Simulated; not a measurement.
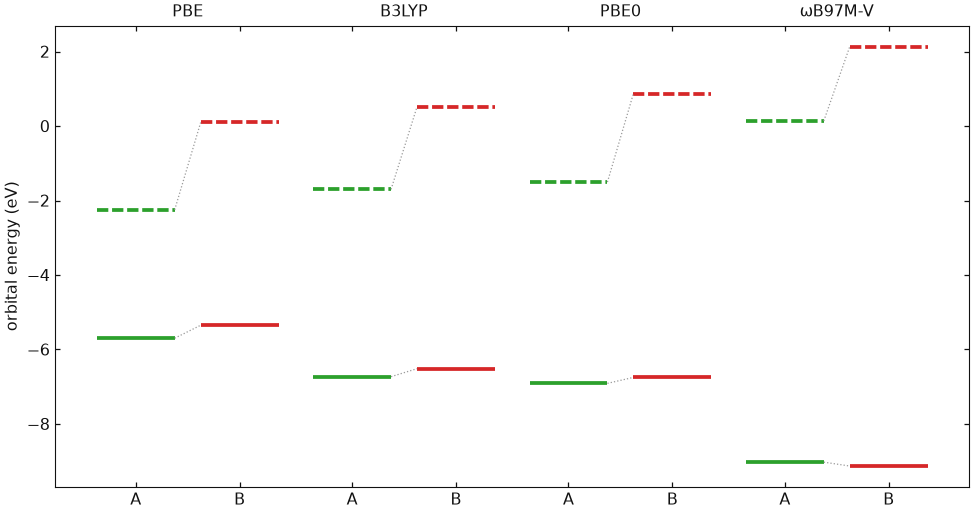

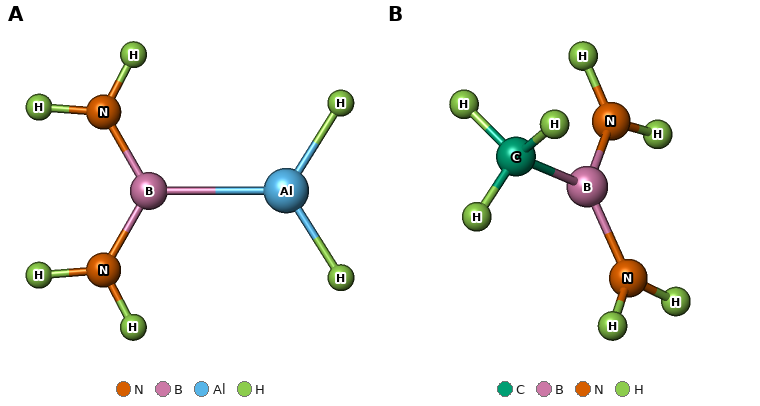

One change: A, AlBN₂H₆ (SMILES N[B](N)[AlH2]), becomes B, CH₇BN₂ (SMILES CB(N)N). AlH₂ on B is replaced by CH₃. HOMO (solid) and LUMO (dashed) computed in def2-TZVPP at PBE0-D4/def2-TZVP geometries, both minima by their frequencies, gas phase. Empty levels above zero depend strongly on the basis.

Q: What does the change do to HOMO and LUMO?

A: PBE: the HOMO rises by 0.35 eV, the LUMO rises by 2.34 eV, and the separation goes from 3.45 to 5.45 eV. B3LYP: the HOMO rises by 0.21 eV, the LUMO rises by 2.22 eV, and the separation goes from 5.03 to 7.03 eV. PBE0: the HOMO rises by 0.16 eV, the LUMO rises by 2.38 eV, and the separation goes from 5.41 to 7.62 eV. ωB97M-V: the HOMO falls by 0.10 eV, the LUMO rises by 2.00 eV, and the separation goes from 9.17 to 11.27 eV.

Q: Do the functionals agree on the effect?

A: Not on every direction; the HOMO shift lies between −0.10 and 0.35 eV and the LUMO shift between 2.00 and 2.38 eV, while the separations themselves differ by up to 5.8 eV between functionals.
